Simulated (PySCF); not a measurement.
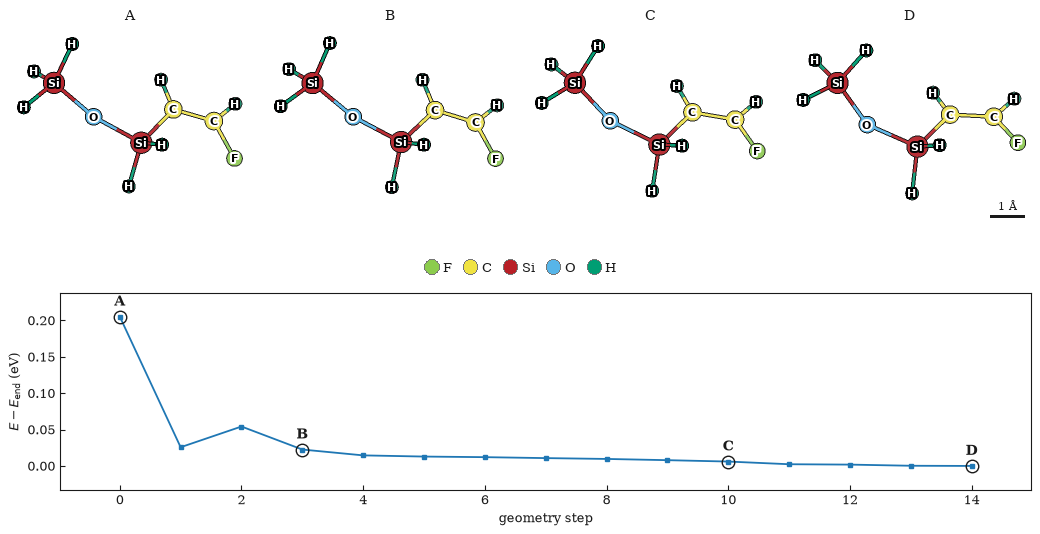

Frames of a relaxation of C$_{2}$H$_{7}$FOSi$_{2}$, marked on the history of the run. The picture is a ball-and-stick view, seen at a tilt.

The start comes from GFN2-xTB. Its atoms were then displaced at random by about 0.01 Å.

Theory: PySCF 2.14.0, density-fitted response routines, PBE0-D3(BJ)/def2-SVP geometry optimisation, gas phase. 

**Describe the path.**

The largest move after the best rigid fit is that of the F atom, 0.69 Å. Largest moves by element: F 0.69 Å, H 0.63 Å, O 0.37 Å, C 0.24 Å, Si 0.21 Å. Among the contacts that change: O–Si 1.618 → 1.656 Å, H–Si 1.458 → 1.492 Å, C–F 1.366 → 1.332 Å, C–H 1.066 → 1.095 Å. Bond angles that change, for instance: Si–O–Si 166.8° → 145.5°, O–Si–H 105.7° → 109.7°, O–Si–H 105.5° → 109.2°. The energy falls by 0.205 eV in 14 geometry steps. From step 0 to 3: an H atom moves most (0.17 Å), energy −0.183 eV. From step 3 to 10: the F atom moves most (0.33 Å), energy −0.017 eV. From step 10 to 14: the F atom moves most (0.33 Å), energy −0.006 eV.

```
step  E − E(0), eV
   0        0.0000
   1       -0.1795
   2       -0.1510
   3       -0.1827
   4       -0.1907
   5       -0.1923
   6       -0.1931
   7       -0.1944
   8       -0.1956
   9       -0.1973
  10       -0.1992
  11       -0.2029
  12       -0.2034
  13       -0.2050
  14       -0.2052
```

The PBE0-D3(BJ)/def2-SVP geometry optimisation behind this (13 atoms in its input) needed 1.7 min (wall time) on one thread of Arm Neoverse V1, with a peak memory of 0.52 GiB. The host was shared with other jobs.
